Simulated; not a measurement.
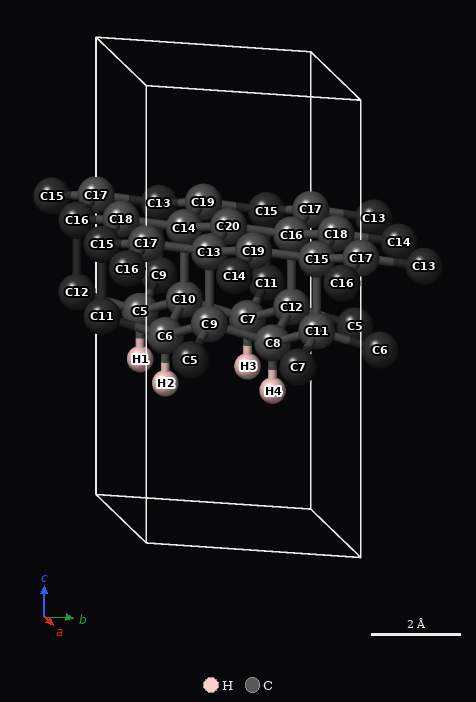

Figure 1. The input geometry (ball-and-stick view of the cell of the calculation, with the vacuum cut short, seen slightly off an axis; neighbours outside the cell are drawn fainter; atoms are numbered from 1 in the order of the input). Near neighbours in the crystal (not all of them lie inside the picture): H has 1 C at 1.10 Å; C has 3 C at 1.55 Å and 1 H at 1.10 Å; C has 4 C at 1.48 to 1.66 Å; C has 3 C at 1.48 Å.

## Run report: C$_{4}$H, molecular dynamics (part 1 of 5)

- system: C$_{4}$H (slab, 20 atoms in the cell)
- method: DFT PBEsol, scalar-relativistic, plane waves, PAW, PAW set soft_1, no spin polarisation

One setting was made poor on purpose. The input holds or restrains some coordinates. It belongs to a series of runs on one base structure; here: dynamics from the start. Figures and captions count atoms from 1; the log counts them from 0 in places.

## What the program printed
```
Warning: md: disabling space-group detection — thermal motion breaks the input geometry's symmetry, so no spatial operation reduces the k-mesh or symmetrises the density; time reversal is kept, so that k and −k are solved as one point where they differ and the mesh holds both, and exact exchange and, on two spinor components, a DFT+U term hold to it where the run has them: on two components no moment then forms, and a state that bears one, which a typed moment (crystal.atoms[].spin; refused beside efield: under a hybrid functional) reaches, can lie lower, under hf by electronvolts; crystal.symmetry.detect: false (a key that needs symmetry detection or time reversal refuses this as the deck is read) with time_reversal: false beside it drops time reversal too
Warning: [file] the record states the generating functional pbe (its physics header spells it `PBE`), which answers neither for hamiltonian.xc's functional nor for the pbesol family's — results may be inconsistent (PPs are generated against a specific XC)
Warning: [file] the record states the generating functional pbe (its physics header spells it `PBE`), which answers neither for hamiltonian.xc's functional nor for the pbesol family's — results may be inconsistent (PPs are generated against a specific XC)
Warning: scf.convergence.dr2_threshold = 1e-2 eV is looser than this run's default, which is 1e-7 eV or tighter. The error in the forces grows as the threshold's square root, so leave the key out unless less accurate forces are enough
Engine: dft, x86_64-unknown-linux-gnu
Pseudopotentials: kind: paw
Pseudopotential: H, paw, valence charge 1, recommended cutoff 420 eV (normal), [file]
Pseudopotential: C, paw, valence charge 4, recommended cutoff 420 eV (normal), [file]
Functional definition: PBEsol
  exchange = pbesol_x
  correlation = pbesol_c
Crystal: 20 atoms, lattice volume = 368.129 Å³
Basis set: ecut = 420 eV, 7249 PW (Γ), exchange–correlation on 72×72×240 points (8 copies of the dense FFT grid, shifted against one another)
Bands: 54, of which v1, the nominal top of the filled ones, is band 34 counted from 1 (33 counted from 0)
Symmetry: 1 space group operations
k-points: 4
Non-local potential: H, projectors of the file, l = 0: 2, l = 1: 1
Non-local potential: C, projectors of the file, l = 0: 2, l = 1: 2, l = 2: 1
PAW form: soft (Blöchl's): semilocal exchange-correlation on the pseudo side does not see the compensation charge
PAW frozen core: C, regenerated for the run's functional, and the local potential with it (the file was generated under x = pbe(κ = 0.804, μ = 0.2195149727645171), c = pbe(β = 0.06672455060314922))
PAW one-centre angular grid: H, 110 points (default); XC on 64 Gauss nodes
PAW one-centre angular grid: C, 110 points (default); XC on 64 Gauss nodes
Initial density: superposition of atomic densities (neutral atoms: chi_scale 0, normalization atom)
Initial wavefunctions: pseudopotential atomic-orbital guess
Functional: x = pbesol(κ = 0.804, μ = 0.12345679012345678), c = pbesol(β = 0.046)
SCF iter   1: F=—  HF=-4008.946626 eV  |F-HF|=—  |Δ(HF+E_count)|=         —  Δρ=7.54e-2  dr2=2.06e1  ethr=3.10e-3  ⟨swp⟩=8.8  Hψ=1317  notcnv=0  defer=29
preconditioner: auto → LDOS  [insulator: Δε(μ)=0.692 eV  Ē_g=16.282 eV  σ=0.050 eV  W_gap=0.85  n_scr=52 (ndim 8)  ℏωp=16.0 eV  f_vac=0.593  D(μ)=8.66/eV (n_scr^D=52)  ε∞_Penn≈2.0  β→1.0]
SCF iter   2: F=—  HF=-4003.842651 eV  |F-HF|=—  |Δ(HF+E_count)|=    5.10e0  Δρ=3.42e-2  dr2=1.67e1  ethr=3.10e-3  ⟨swp⟩=6.8  Hψ=799  notcnv=0  defer=47
SCF iter   3: F=—  HF=-4001.303012 eV  |F-HF|=—  |Δ(HF+E_count)|=    2.54e0  Δρ=1.00e-2  dr2=3.76e-1  ethr=3.10e-3  ⟨swp⟩=6.5  Hψ=512  notcnv=0  defer=38
SCF iter   4: F=—  HF=-4001.313448 eV  |F-HF|=—  |Δ(HF+E_count)|=   1.04e-2  Δρ=4.17e-3  dr2=1.09e-1  ethr=5.53e-4  ⟨swp⟩=5.5  Hψ=429  notcnv=0  defer=39
SCF iter   5: F=—  HF=-4001.305260 eV  |F-HF|=—  |Δ(HF+E_count)|=   8.19e-3  Δρ=2.57e-3  dr2=3.27e-2  ethr=1.60e-4  ⟨swp⟩=5.5  Hψ=421  notcnv=0  defer=39
SCF iter   6: F=—  HF=-4001.301869 eV  |F-HF|=—  |Δ(HF+E_count)|=   3.39e-3  Δρ=1.20e-3  dr2=1.19e-2  ethr=4.81e-5  ⟨swp⟩=4.2  Hψ=380  notcnv=0  defer=39
SCF iter   7: F=-4001.295527 eV  HF=-4001.301942 eV  |F-HF|=6.42e-3  |Δ(HF+E_count)|=   7.30e-5  Δρ=7.89e-4  dr2=7.30e-3  ethr=1.47e-5  ⟨swp⟩=3.0  Hψ=739  notcnv=0
SCF 1 converged in 7 iterations: F = -4001.295527 eV  dr2 = 7.30e-3
  greatest PAW one-centre occupation: 0.653 electrons in one spin orbital (limit 2), on the C atom at site 19 (counted from 0), in its partial waves of l = 0
md step     0: t =     0.00 fs  T =   300.0 K  F+E_penalty+E_count = -4001.29552684 eV  E_kin = 0.310224 eV  (7 SCF iters)
Initial density: handed on by an earlier stage of this run
Initial wavefunctions: those handed on with the density
iter 1 solved again at ethr=2.55e-5 eV; its pass at ethr=3.10e-3 eV (dr2=1.73e-2 eV) is discarded
SCF iter   1: F=—  HF=-4001.300500 eV  |F-HF|=—  |Δ(HF+E_count)|=         —  Δρ=1.53e-3  dr2=1.64e-2  ethr=2.55e-5  ⟨swp⟩=7.0  Hψ=903  notcnv=0
preconditioner: auto → LDOS  [metal: Δε(μ)=0.052 eV  Ē_g=14.718 eV  σ=0.050 eV  W_gap=0.24  n_scr=52 (ndim 8)  ℏωp=16.0 eV  f_vac=0.621  D(μ)=14.18/eV (n_scr^D=110)  β→1.0]
SCF iter   2: F=-4001.295316 eV  HF=-4001.298888 eV  |F-HF|=3.57e-3  |Δ(HF+E_count)|=   1.61e-3  Δρ=7.84e-4  dr2=4.77e-3  ethr=1.47e-5  ⟨swp⟩=3.0  Hψ=810  notcnv=0
SCF 2 converged in 2 iterations: F = -4001.295316 eV  dr2 = 4.77e-3
  greatest PAW one-centre occupation: 0.654 electrons in one spin orbital (limit 2), on the C atom at site 19 (counted from 0), in its partial waves of l = 0
md step     1: t =     0.50 fs  T =   266.2 K  F+E_penalty+E_count = -4001.29531649 eV  E_kin = 0.275266 eV  (2 SCF iters)
[... from here on the SCF iterations and repeated set-up lines of each step are left out, up to the last step ...]
SCF 3 converged in 2 iterations: F = -4001.287240 eV  dr2 = 5.68e-3
md step     2: t =     1.00 fs  T =   279.0 K  F+E_penalty+E_count = -4001.28724037 eV  E_kin = 0.288472 eV  (2 SCF iters)
SCF 4 converged in 2 iterations: F = -4001.275875 eV  dr2 = 5.57e-3
md step     3: t =     1.50 fs  T =   258.2 K  F+E_penalty+E_count = -4001.27587462 eV  E_kin = 0.266989 eV  (2 SCF iters)
md step     4: t =     2.00 fs  T =   226.7 K  F+E_penalty+E_count = -4001.26088678 eV  E_kin = 0.234430 eV  (2 SCF iters)
md step     5: t =     2.50 fs  T =   197.4 K  F+E_penalty+E_count = -4001.24512269 eV  E_kin = 0.204094 eV  (2 SCF iters)
md step     6: t =     3.00 fs  T =   191.2 K  F+E_penalty+E_count = -4001.23075240 eV  E_kin = 0.197747 eV  (2 SCF iters)
md step     7: t =     3.50 fs  T =   191.0 K  F+E_penalty+E_count = -4001.21037659 eV  E_kin = 0.197518 eV  (2 SCF iters)
md step     8: t =     4.00 fs  T =   187.0 K  F+E_penalty+E_count = -4001.19074445 eV  E_kin = 0.193382 eV  (2 SCF iters)
md step     9: t =     4.50 fs  T =   149.3 K  F+E_penalty+E_count = -4001.17113664 eV  E_kin = 0.154410 eV  (3 SCF iters)
md step    10: t =     5.00 fs  T =   125.1 K  F+E_penalty+E_count = -4001.15271914 eV  E_kin = 0.129367 eV  (2 SCF iters)
md step    11: t =     5.50 fs  T =   110.7 K  F+E_penalty+E_count = -4001.13704202 eV  E_kin = 0.114427 eV  (2 SCF iters)
md step    12: t =     6.00 fs  T =    81.2 K  F+E_penalty+E_count = -4001.12598208 eV  E_kin = 0.083998 eV  (2 SCF iters)
md step    13: t =     6.50 fs  T =    77.5 K  F+E_penalty+E_count = -4001.11935528 eV  E_kin = 0.080122 eV  (2 SCF iters)
md step    14: t =     7.00 fs  T =    84.3 K  F+E_penalty+E_count = -4001.11589590 eV  E_kin = 0.087224 eV  (2 SCF iters)
md step    15: t =     7.50 fs  T =    82.7 K  F+E_penalty+E_count = -4001.11620491 eV  E_kin = 0.085530 eV  (2 SCF iters)
md step    16: t =     8.00 fs  T =    66.5 K  F+E_penalty+E_count = -4001.11461095 eV  E_kin = 0.068810 eV  (2 SCF iters)
md step    17: t =     8.50 fs  T =    64.0 K  F+E_penalty+E_count = -4001.12263692 eV  E_kin = 0.066220 eV  (2 SCF iters)
md step    18: t =     9.00 fs  T =    67.6 K  F+E_penalty+E_count = -4001.13155387 eV  E_kin = 0.069902 eV  (3 SCF iters)
md step    19: t =     9.50 fs  T =    79.3 K  F+E_penalty+E_count = -4001.13994649 eV  E_kin = 0.082029 eV  (2 SCF iters)
md step    20: t =    10.00 fs  T =    76.1 K  F+E_penalty+E_count = -4001.14968843 eV  E_kin = 0.078692 eV  (2 SCF iters)
md step    21: t =    10.50 fs  T =    86.8 K  F+E_penalty+E_count = -4001.16108809 eV  E_kin = 0.089776 eV  (2 SCF iters)
md step    22: t =    11.00 fs  T =   102.8 K  F+E_penalty+E_count = -4001.17370235 eV  E_kin = 0.106288 eV  (2 SCF iters)
md step    23: t =    11.50 fs  T =   139.9 K  F+E_penalty+E_count = -4001.18739576 eV  E_kin = 0.144636 eV  (2 SCF iters)
md step    24: t =    12.00 fs  T =   143.5 K  F+E_penalty+E_count = -4001.19961171 eV  E_kin = 0.148432 eV  (2 SCF iters)
md step    25: t =    12.50 fs  T =   179.6 K  F+E_penalty+E_count = -4001.21376694 eV  E_kin = 0.185708 eV  (4 SCF iters)
md step    26: t =    13.00 fs  T =   195.6 K  F+E_penalty+E_count = -4001.22237512 eV  E_kin = 0.202299 eV  (2 SCF iters)
md step    27: t =    13.50 fs  T =   200.8 K  F+E_penalty+E_count = -4001.22801906 eV  E_kin = 0.207681 eV  (2 SCF iters)
md step    28: t =    14.00 fs  T =   194.4 K  F+E_penalty+E_count = -4001.22884897 eV  E_kin = 0.200989 eV  (2 SCF iters)
md step    29: t =    14.50 fs  T =   177.7 K  F+E_penalty+E_count = -4001.22824086 eV  E_kin = 0.183745 eV  (2 SCF iters)
md step    30: t =    15.00 fs  T =   164.7 K  F+E_penalty+E_count = -4001.22333472 eV  E_kin = 0.170319 eV  (2 SCF iters)
md step    31: t =    15.50 fs  T =   153.6 K  F+E_penalty+E_count = -4001.21825726 eV  E_kin = 0.158806 eV  (3 SCF iters)
md step    32: t =    16.00 fs  T =   147.8 K  F+E_penalty+E_count = -4001.20978924 eV  E_kin = 0.152792 eV  (2 SCF iters)
md step    33: t =    16.50 fs  T =   127.0 K  F+E_penalty+E_count = -4001.20105701 eV  E_kin = 0.131341 eV  (2 SCF iters)
md step    34: t =    17.00 fs  T =   120.3 K  F+E_penalty+E_count = -4001.19226356 eV  E_kin = 0.124447 eV  (2 SCF iters)
md step    35: t =    17.50 fs  T =   116.7 K  F+E_penalty+E_count = -4001.18314751 eV  E_kin = 0.120647 eV  (2 SCF iters)
md step    36: t =    18.00 fs  T =   105.9 K  F+E_penalty+E_count = -4001.17712542 eV  E_kin = 0.109530 eV  (2 SCF iters)
md step    37: t =    18.50 fs  T =   117.9 K  F+E_penalty+E_count = -4001.16971218 eV  E_kin = 0.121887 eV  (2 SCF iters)
md step    38: t =    19.00 fs  T =   120.6 K  F+E_penalty+E_count = -4001.16949967 eV  E_kin = 0.124700 eV  (2 SCF iters)
md step    39: t =    19.50 fs  T =   109.5 K  F+E_penalty+E_count = -4001.17099321 eV  E_kin = 0.113280 eV  (3 SCF iters)
md step    40: t =    20.00 fs  T =   111.6 K  F+E_penalty+E_count = -4001.17340647 eV  E_kin = 0.115416 eV  (2 SCF iters)
md step    41: t =    20.50 fs  T =   130.1 K  F+E_penalty+E_count = -4001.17682773 eV  E_kin = 0.134485 eV  (2 SCF iters)
md step    42: t =    21.00 fs  T =   133.6 K  F+E_penalty+E_count = -4001.18305041 eV  E_kin = 0.138147 eV  (2 SCF iters)
md step    43: t =    21.50 fs  T =   155.7 K  F+E_penalty+E_count = -4001.18799846 eV  E_kin = 0.160973 eV  (2 SCF iters)
md step    44: t =    22.00 fs  T =   173.2 K  F+E_penalty+E_count = -4001.19196233 eV  E_kin = 0.179140 eV  (2 SCF iters)
md step    45: t =    22.50 fs  T =   182.7 K  F+E_penalty+E_count = -4001.19133162 eV  E_kin = 0.188977 eV  (2 SCF iters)
md step    46: t =    23.00 fs  T =   197.5 K  F+E_penalty+E_count = -4001.19694000 eV  E_kin = 0.204185 eV  (3 SCF iters)
md step    47: t =    23.50 fs  T =   210.7 K  F+E_penalty+E_count = -4001.19799829 eV  E_kin = 0.217839 eV  (2 SCF iters)
md step    48: t =    24.00 fs  T =   226.2 K  F+E_penalty+E_count = -4001.19756585 eV  E_kin = 0.233875 eV  (2 SCF iters)
md step    49: t =    24.50 fs  T =   201.0 K  F+E_penalty+E_count = -4001.19378622 eV  E_kin = 0.207882 eV  (2 SCF iters)
md step    50: t =    25.00 fs  T =   203.3 K  F+E_penalty+E_count = -4001.18752430 eV  E_kin = 0.210201 eV  (2 SCF iters)
md step    51: t =    25.50 fs  T =   203.1 K  F+E_penalty+E_count = -4001.17879995 eV  E_kin = 0.209989 eV  (2 SCF iters)
md step    52: t =    26.00 fs  T =   184.0 K  F+E_penalty+E_count = -4001.16552808 eV  E_kin = 0.190272 eV  (2 SCF iters)
md step    53: t =    26.50 fs  T =   184.0 K  F+E_penalty+E_count = -4001.15543511 eV  E_kin = 0.190233 eV  (2 SCF iters)
md step    54: t =    27.00 fs  T =   183.6 K  F+E_penalty+E_count = -4001.14570041 eV  E_kin = 0.189810 eV  (3 SCF iters)
md step    55: t =    27.50 fs  T =   154.7 K  F+E_penalty+E_count = -4001.13192674 eV  E_kin = 0.159955 eV  (3 SCF iters)
md step    56: t =    28.00 fs  T =   151.6 K  F+E_penalty+E_count = -4001.11796569 eV  E_kin = 0.156800 eV  (2 SCF iters)
md step    57: t =    28.50 fs  T =   145.2 K  F+E_penalty+E_count = -4001.10647774 eV  E_kin = 0.150129 eV  (2 SCF iters)
md step    58: t =    29.00 fs  T =   144.2 K  F+E_penalty+E_count = -4001.09736705 eV  E_kin = 0.149128 eV  (2 SCF iters)
md step    59: t =    29.50 fs  T =   126.5 K  F+E_penalty+E_count = -4001.09246388 eV  E_kin = 0.130806 eV  (2 SCF iters)
md step    60: t =    30.00 fs  T =   132.1 K  F+E_penalty+E_count = -4001.09054313 eV  E_kin = 0.136643 eV  (2 SCF iters)
md step    61: t =    30.50 fs  T =   130.1 K  F+E_penalty+E_count = -4001.09027883 eV  E_kin = 0.134518 eV  (3 SCF iters)
md step    62: t =    31.00 fs  T =   152.5 K  F+E_penalty+E_count = -4001.09119822 eV  E_kin = 0.157652 eV  (2 SCF iters)
md step    63: t =    31.50 fs  T =   156.0 K  F+E_penalty+E_count = -4001.09282311 eV  E_kin = 0.161326 eV  (2 SCF iters)
md step    64: t =    32.00 fs  T =   151.7 K  F+E_penalty+E_count = -4001.09412512 eV  E_kin = 0.156867 eV  (2 SCF iters)
md step    65: t =    32.50 fs  T =   158.4 K  F+E_penalty+E_count = -4001.09740540 eV  E_kin = 0.163781 eV  (2 SCF iters)
md step    66: t =    33.00 fs  T =   175.7 K  F+E_penalty+E_count = -4001.09972304 eV  E_kin = 0.181690 eV  (2 SCF iters)
md step    67: t =    33.50 fs  T =   175.0 K  F+E_penalty+E_count = -4001.10390756 eV  E_kin = 0.180951 eV  (3 SCF iters)
md step    68: t =    34.00 fs  T =   184.1 K  F+E_penalty+E_count = -4001.11110721 eV  E_kin = 0.190345 eV  (2 SCF iters)
md step    69: t =    34.50 fs  T =   194.5 K  F+E_penalty+E_count = -4001.11459870 eV  E_kin = 0.201099 eV  (2 SCF iters)
md step    70: t =    35.00 fs  T =   197.6 K  F+E_penalty+E_count = -4001.11709663 eV  E_kin = 0.204351 eV  (2 SCF iters)
md step    71: t =    35.50 fs  T =   206.9 K  F+E_penalty+E_count = -4001.11865520 eV  E_kin = 0.213996 eV  (2 SCF iters)
md step    72: t =    36.00 fs  T =   258.2 K  F+E_penalty+E_count = -4001.11676976 eV  E_kin = 0.267020 eV  (2 SCF iters)
md step    73: t =    36.50 fs  T =   261.1 K  F+E_penalty+E_count = -4001.11562654 eV  E_kin = 0.270044 eV  (3 SCF iters)
md step    74: t =    37.00 fs  T =   267.3 K  F+E_penalty+E_count = -4001.10856061 eV  E_kin = 0.276385 eV  (2 SCF iters)
md step    75: t =    37.50 fs  T =   254.1 K  F+E_penalty+E_count = -4001.09740020 eV  E_kin = 0.262737 eV  (2 SCF iters)
md step    76: t =    38.00 fs  T =   256.2 K  F+E_penalty+E_count = -4001.08162266 eV  E_kin = 0.264965 eV  (2 SCF iters)
md step    77: t =    38.50 fs  T =   222.2 K  F+E_penalty+E_count = -4001.06523124 eV  E_kin = 0.229793 eV  (2 SCF iters)
md step    78: t =    39.00 fs  T =   175.8 K  F+E_penalty+E_count = -4001.04924864 eV  E_kin = 0.181771 eV  (3 SCF iters)
md step    79: t =    39.50 fs  T =   155.4 K  F+E_penalty+E_count = -4001.03324570 eV  E_kin = 0.160745 eV  (2 SCF iters)
md step    80: t =    40.00 fs  T =   148.2 K  F+E_penalty+E_count = -4001.01731722 eV  E_kin = 0.153261 eV  (2 SCF iters)
md step    81: t =    40.50 fs  T =   145.9 K  F+E_penalty+E_count = -4001.00320863 eV  E_kin = 0.150825 eV  (2 SCF iters)
md step    82: t =    41.00 fs  T =   130.4 K  F+E_penalty+E_count = -4000.99145144 eV  E_kin = 0.134860 eV  (2 SCF iters)
md step    83: t =    41.50 fs  T =   131.7 K  F+E_penalty+E_count = -4000.98788146 eV  E_kin = 0.136196 eV  (2 SCF iters)
md step    84: t =    42.00 fs  T =   132.4 K  F+E_penalty+E_count = -4000.98894449 eV  E_kin = 0.136891 eV  (3 SCF iters)
md step    85: t =    42.50 fs  T =   128.3 K  F+E_penalty+E_count = -4000.99042374 eV  E_kin = 0.132705 eV  (2 SCF iters)
md step    86: t =    43.00 fs  T =   125.4 K  F+E_penalty+E_count = -4000.99376419 eV  E_kin = 0.129677 eV  (2 SCF iters)
md step    87: t =    43.50 fs  T =   111.5 K  F+E_penalty+E_count = -4001.00080851 eV  E_kin = 0.115320 eV  (2 SCF iters)
md step    88: t =    44.00 fs  T =   113.3 K  F+E_penalty+E_count = -4001.00938222 eV  E_kin = 0.117154 eV  (2 SCF iters)
md step    89: t =    44.50 fs  T =   123.8 K  F+E_penalty+E_count = -4001.02081310 eV  E_kin = 0.127978 eV  (2 SCF iters)
md step    90: t =    45.00 fs  T =   121.0 K  F+E_penalty+E_count = -4001.03336952 eV  E_kin = 0.125095 eV  (2 SCF iters)
md step    91: t =    45.50 fs  T =   124.9 K  F+E_penalty+E_count = -4001.04944569 eV  E_kin = 0.129179 eV  (4 SCF iters)
md step    92: t =    46.00 fs  T =   147.0 K  F+E_penalty+E_count = -4001.06349770 eV  E_kin = 0.151963 eV  (2 SCF iters)
md step    93: t =    46.50 fs  T =   174.9 K  F+E_penalty+E_count = -4001.07872647 eV  E_kin = 0.180824 eV  (2 SCF iters)
```

The PBEsol dynamics run behind this (20 atoms in its input) needed 6 min on one thread of AMD EPYC 7R43 (Zen 3), with a peak memory of 0.61 GiB. Command: `dft run input.yaml --threads 1 --pin off --max-ram 3072MiB --backend cpu --events-out ev --progress --plain --runs-dir out`. The host was shared, so the time is rough. The program was a development build.
